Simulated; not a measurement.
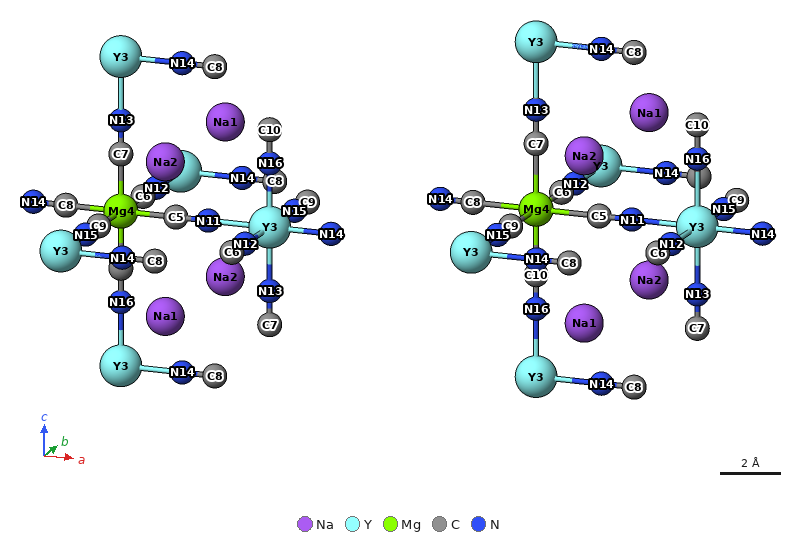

Two geometries of solid Na2YMgC6N6 (a generated structure, set up in Fm-3m) (coarse preliminary run), drawn at one scale. One is the start of a relaxation, the other its converged end. A ball-and-stick model of the atoms within 5.8 Å of the atom that moves most (axes of the conventional cell (4 times the calculation's cell)), seen slightly off an axis. Lengths and directions refer to the drawn axes.

These are results of DFT PBE, scalar-relativistic, plane waves, PAW, not measurements. (plane-wave cutoff 420 eV; k-point mesh 4 × 4 × 4; occupations gaussian; smearing width 0.1 eV; no spin polarisation; cell and atoms relaxed; force threshold 0.04 eV/Å; at most 70 steps)

Which of the two is the end point?

Answer. The right one is the relaxed one. After 5 accepted moves (8 points after the start) the energy has fallen by 171 meV per atom. Largest force component: 1.3 eV/Å at the start, 0.0048 eV/Å at the end. Pressure: 11.37 GPa at the start and 0.04 GPa at the end. The line search rejected the trial step at point 5 of the run, counted from 0. At 2 points the geometry stayed and the basis and grid were re-selected for the new cell (energy shift of 18.4 meV per atom at most each time). The largest moves relative to the cell, 0.13 Å, are those of C5, C6, C7, C8, C9 and C10. C5 goes along +a. Largest moves by element: C 0.13 Å, N 0.04 Å. Na and Mg and Y stay in place. The volume changes by +26.9 %, with a = b = c 10.720 → 11.605 Å (+8.3 %). Some distances before and after: Mg4–C10 1.980 → 2.274 Å, Y3–C10 3.380 → 3.529 Å, Y3–N11 2.210 → 2.353 Å, C10–N16 1.170 → 1.176 Å. The space group stays Fm-3m (No. 225).

The PBE cell relaxation behind this (16 atoms in its input) took 4.3 min on one thread of Intel Xeon at 2.5 GHz (Skylake/Cascade Lake), with a peak memory of 0.73 GiB. Command: `dft run input.yaml --threads 1 --pin off --max-ram 2560MiB --backend cpu --events-out ev --progress --plain --runs-dir out`. The host was shared with other jobs. The program was a development build.
